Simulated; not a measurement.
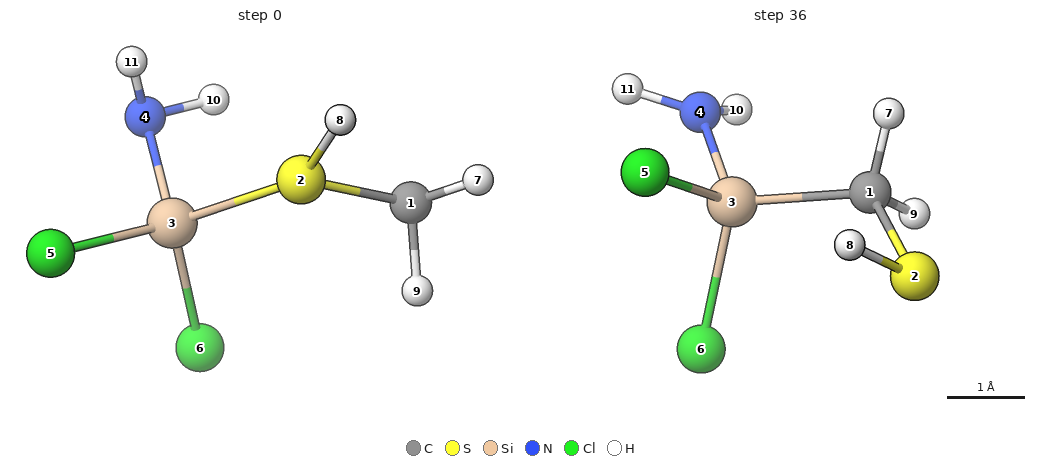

The structure of CH$_{5}$Cl$_{2}$NSSi before (left) and after (right) a relaxation, at one scale.

Style: ball-and-stick. Shown at a tilt.

The run was meant to prepare an end point of a later path (hydrogen shift) calculation, from a guessed geometry; whether the relaxed structure still is that end point isn't judged here.

Theory: RKS BHLYP-D4/6-31G*.

The input:
```yaml
crystal:
  periodic: [false, false, false]
  atoms:
    - { symbol: C, position_ang: [-0.3116, -1.0757, 1.5759] }
    - { symbol: S, position_ang: [1.0473, -0.1136, 0.9201] }
    - { symbol: Si, position_ang: [0.2088, 1.1026, -0.6347] }
    - { symbol: "N", position_ang: [0.292, 0.1119, -1.9858] }
    - { symbol: Cl, position_ang: [1.4159, 2.7178, -0.9724] }
    - { symbol: Cl, position_ang: [-1.6246, 1.7754, -0.1677] }
    - { symbol: H, position_ang: [0.0182, -1.7412, 2.3194] }
    - { symbol: H, position_ang: [2.14846, -0.76429, 1.43822] }
    - { symbol: H, position_ang: [-1.0744, -0.3428, 2.0852] }
    - { symbol: H, position_ang: [-0.2547, -0.7603, -1.7149] }
    - { symbol: H, position_ang: [1.169, -0.1568, -2.1664] }
basis:
  gaussian: { orbitals: "6-31G*" }
hamiltonian:
  xc: { name: BHLYP }
  dispersion: d4
relax:
  f_tol: 0.02
  max_steps: 50
```

Run as
```bash
dft run input.yaml --threads 2 --pin off --max-ram 3072MiB --backend cpu --events-out ev --progress --plain --runs-dir out
```

> Describe what moved and what it gained.

S2 moves most after the best rigid fit: 1.85 Å. By element the largest moves are S 1.85 Å, H 1.72 Å, Cl 1.51 Å, C 0.85 Å, Si 0.59 Å, N 0.54 Å. Among the contacts that change: C1–Si3 3.147 → 1.865 Å, S2–Si3 2.145 → 3.124 Å, C1–H9 1.174 → 1.088 Å, N4–H11 0.935 → 1.004 Å. New bonds form: C1–Si3 (3.15 → 1.86 Å). Bonds break: S2–Si3 (2.14 → 3.12 Å). Among the angles between lasting bonds that change: Si3–N4–H10 104.7° → 120.2°, Si3–N4–H11 111.8° → 120.0°, C1–S2–H8 102.4° → 97.2°. Among other motions, groups turn about C1–S2 by about 55°. The energy falls by 137.3 kcal/mol in 33 accepted moves (36 points after the start). Largest force component: 5.7 eV/Å at the start, 0.014 eV/Å at the end. The line search rejected the trial steps at points 23, 24, 32 of the run, counted from 0.

Run time: the BHLYP-D4/6-31G* relaxation behind this (11 atoms in its input) took 3.3 min of wall time on 2 threads of Arm Neoverse V1, with a peak memory of 0.32 GiB. The host was shared, so the time is rough. The program was a development build.
